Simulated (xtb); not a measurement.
# GFN2-xTB run of SnHOF (SMILES [OH][Sn][F])

Aim: the electronic atomisation energy of SnHOF at GFN2-xTB, from 5 runs. 

The calculation is run with xtb 6.7.1 later snapshot.

7 further runs of the same task are left out: 7 set aside as unsound or not needed.

## 1. The structure to begin with

SnHOF: 4 atoms, total charge 0, spin state singlet. As SMILES, `[OH][Sn][F]`. The shape comes from GFN2-xTB, which is rough for such elements, and wasn't checked as a minimum.

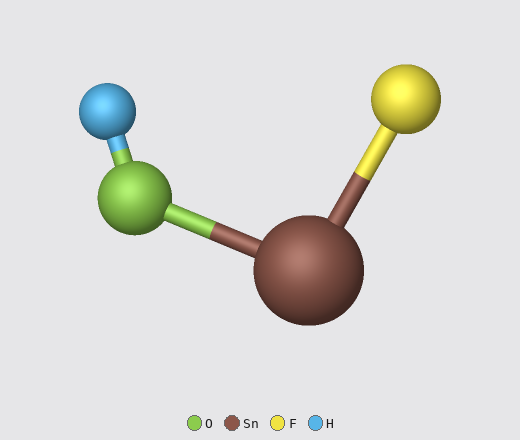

Viewed from a chosen angle; oxygen green, tin brown, fluorine yellow, hydrogen blue.

## 2. Energy and gradient at GFN2-xTB

The input, start.xyz:

```xyz
4
FHOSn
O     -0.97876     0.32857    -0.53128
Sn    -0.08813    -1.23436     0.38751
F      1.72110    -0.30685     0.84104
H     -0.65422     1.21264    -0.69726
```

Run with:

```
xtb start.xyz --grad --parallel 1 | tee out.txt
```

What it wrote:

```text
* xtb version 6.7.1
[...]
          :  # basis functions                  19          :
[...]
          :  # electrons                        18          :
[...]
          :  Hamiltonian                  GFN2-xTB          :
[...]
          :  net charge                          0          :
          :  unpaired electrons                  0          :
[...]
   *** convergence criteria satisfied after 15 iterations ***
[...]
         ::                     SUMMARY                     ::
         :::::::::::::::::::::::::::::::::::::::::::::::::::::
         :: total energy             -11.515548534841 Eh    ::
         :: gradient norm              0.000124587251 Eh/a0 ::
         :: HOMO-LUMO gap              4.857339802473 eV    ::
         ::.................................................::
         :: SCC energy               -11.534196553560 Eh    ::
         :: -> isotropic ES            0.028129302519 Eh    ::
         :: -> anisotropic ES          0.006378066799 Eh    ::
         :: -> anisotropic XC         -0.001458719500 Eh    ::
         :: -> dispersion             -0.001490098583 Eh    ::
         :: repulsion energy           0.018648018719 Eh    ::
         :: add. restraining           0.000000000000 Eh    ::
         :: total charge              -0.000000000000 e     ::
         :::::::::::::::::::::::::::::::::::::::::::::::::::::
[...]
         9        2.0000           -0.4306454             -11.7185 (HOMO)
        10                         -0.2521415              -6.8611 (LUMO)
[...]
     #   Z          covCN         q      C6AA      α(0)
     1   8          1.571    -0.537    23.768     6.578
     2  50          1.458     0.593   442.169    45.464
     3   9          0.692    -0.376    13.233     4.295
     4   1          0.806     0.320     0.664     1.280
[...]
molecular dipole:
                 x           y           z       tot (Debye)
 q only:       -0.722      -0.767      -0.044
   full:       -1.013      -1.541       0.098       4.694
molecular quadrupole (traceless):
[...]
          | TOTAL ENERGY              -11.515548534841 Eh   |
          | GRADIENT NORM               0.000124587251 Eh/α |
          | HOMO-LUMO GAP               4.857339802473 eV   |
           -------------------------------------------------
[...]
```

Standard error:

```text
normal termination of xtb
```

Wall time 0.022 s (1 thread of Arm Neoverse V1, shared host).

## 3. The F atom: the energy at GFN2-xTB

The input, input.inp:

```
$chrg 0
$spin 1
$end
```

The input, mol.xyz:

```xyz
1

F      0.000000     0.000000     0.000000
```

Run the same way, it converges to -4.61934 Eh (log not shown).

## 4. The H atom: the energy at GFN2-xTB

The input, struc.tmol:

```
$coord
      0.000000000000      0.000000000000      0.000000000000  h
$end
```

Run the same way, it converges to -0.39348 Eh (log not shown).

## 5. The O atom: a single-point energy at GFN2-xTB

The input, .CHRG:

```
0
```

The input, .UHF:

```
2
```

The input, input.xyz:

```xyz
1

O      0.00000     0.00000     0.00000
```

Run the same way, it converges to -3.76761 Eh (log not shown).

## 6. The Sn atom: the energy at GFN2-xTB

.CHRG is that of step 5.

.UHF is that of step 5.

The input, struc.tmol:

```
$coord
      0.000000000000      0.000000000000      0.000000000000  sn
$end
```

Run with:

```
xtb struc.tmol --json --sp --gfn 2 --parallel 1 > xtb.out
```

What it wrote:

```text
* xtb version 6.7.1
[...]
          :  # basis functions                  10          :
[...]
          :  # electrons                         4          :
[...]
          :  Hamiltonian                  GFN2-xTB          :
[...]
          :  net charge                          0          :
          :  unpaired electrons                  2          :
[...]
   *** convergence criteria satisfied after 3 iterations ***
[...]
         ::                     SUMMARY                     ::
         :::::::::::::::::::::::::::::::::::::::::::::::::::::
         :: total energy              -2.011082469458 Eh    ::
         :: gradient norm              0.000000000000 Eh/a0 ::
         :: HOMO-LUMO gap              0.000000000000 eV    ::
         ::.................................................::
         :: SCC energy                -2.011082469458 Eh    ::
         :: -> isotropic ES            0.000000000000 Eh    ::
         :: -> anisotropic ES          0.000000000000 Eh    ::
         :: -> anisotropic XC          0.000000000000 Eh    ::
         :: -> dispersion              0.000000000000 Eh    ::
         :: repulsion energy           0.000000000000 Eh    ::
         :: add. restraining           0.000000000000 Eh    ::
         :: total charge               0.000000000000 e     ::
         :::::::::::::::::::::::::::::::::::::::::::::::::::::
[...]
         3        0.6667           -0.2707344              -7.3671 (HOMO)
         4        0.6667           -0.2707344              -7.3671 (LUMO)
[...]
     #   Z          covCN         q      C6AA      α(0)
     1  50          0.000     0.000   636.396    57.286
 Mol. C6AA /au·bohr⁶  :        636.396064
 Mol. C8AA /au·bohr⁸  :      79874.770131
 Mol. α(0) /au        :         57.286226
[...]
molecular dipole:
                 x           y           z       tot (Debye)
 q only:        0.000       0.000       0.000
   full:        0.000       0.000       0.000       0.000
molecular quadrupole (traceless):
[...]
          | TOTAL ENERGY               -2.011082469458 Eh   |
          | GRADIENT NORM               0.000000000000 Eh/α |
          | HOMO-LUMO GAP               0.000000000000 eV   |
           -------------------------------------------------
[...]
```

Standard error:

```text
normal termination of xtb
```

Wall time 0.022 s (1 thread of Arm Neoverse V1, shared host).

## 7. What came out

At GFN2-xTB:

| quantity | value |
| --- | --- |
| molecule: total energy | -11.51555 Eh |
| molecule: dipole moment | 4.69 D |
| molecule: HOMO energy | -11.72 eV |
| molecule: LUMO energy | -6.86 eV |
| molecule: HOMO–LUMO gap | 4.86 eV |
| molecule: dispersion energy | -3.91 kJ/mol |
| molecule: largest force on an atom | 0.004 eV/Å |
| molecule: mean polarisability (D4 model) | 57.6 bohr³ |
| F atom: total energy | -4.61934 Eh |
| F atom: dipole moment | 0.00 D |
| F atom: HOMO energy (partly filled) | -15.75 eV |
| F atom: mean polarisability (D4 model) | 3.6 bohr³ |
| H atom: total energy | -0.39348 Eh |
| H atom: dipole moment | 0.00 D |
| H atom: HOMO energy (partly filled) | -10.71 eV |
| H atom: mean polarisability (D4 model) | 5.0 bohr³ |
| O atom: total energy | -3.76761 Eh |
| O atom: dipole moment | 0.00 D |
| O atom: HOMO energy (partly filled) | -15.50 eV |
| O atom: mean polarisability (D4 model) | 5.2 bohr³ |
| Sn atom: total energy | -2.01108 Eh |
| Sn atom: dipole moment | 0.00 D |
| Sn atom: HOMO energy (partly filled) | -7.37 eV |
| Sn atom: LUMO energy | -7.37 eV |
| Sn atom: mean polarisability (D4 model) | 57.3 bohr³ |
| electronic atomisation energy | 19.702 eV |

**Reading.** The method runs without spin polarisation, so open shells lack the exchange term that lowers high spin: such energies come out too high. Taking the molecule apart into free atoms costs 19.70 eV (1901 kJ/mol), before zero-point energy and without spin-orbit coupling. Tight-binding and semi-empirical models aren't fitted to free atoms, so this value can be far from the true one. Mulliken charges (molecule) run from -0.54 on O1 to +0.59 on Sn2.
